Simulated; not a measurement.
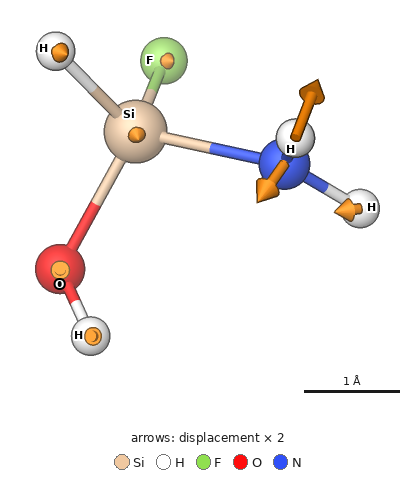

A relaxation of SiNH$_{4}$OF. The starting structure is drawn; orange arrows show the displacements, magnified 2 times. The two geometries are superimposed by the best rigid fit.

Style: ball-and-stick. Shown at a tilt.

The run prepares the start of a later molecular dynamics calculation, from a guessed geometry.

The calculation used RKS r2SCAN/STO-3G. Set-up: no spin polarisation; force threshold 0.02 eV/Å; at most 40 steps.

> Which element moves most?

Hydrogen: up to 0.44 Å, against 0.31 Å for nitrogen.

> What did the optimiser do to the structure, and how much energy did it gain?

The atom that moves furthest after the best rigid fit is an H atom (0.44 Å). Largest moves by element: H 0.44 Å, N 0.31 Å, O 0.11 Å, Si 0.09 Å, F 0.08 Å. Among the contacts that change: N–Si 1.819 → 1.767 Å, F–Si 1.590 → 1.635 Å, O–Si 1.679 → 1.706 Å, H–N 1.060 → 1.048 Å. Among the angles between lasting bonds that change: H–N–H 120.0° → 104.1°, Si–N–H 120.0° → 111.4°, Si–N–H 120.0° → 111.7°. After 10 accepted moves (11 points after the start) the energy has fallen by 10.5 kcal/mol. Largest force component: 2.9 eV/Å at the start, 0.019 eV/Å at the end. The line search rejected the trial step at point 5 of the run, counted from 0. Cost: 33 s on 1 thread of Arm Neoverse V1, with other jobs on the host, peak memory 0.15 GiB.

Limits of the set-up: STO-3G is a minimal basis, so the numbers are rough.
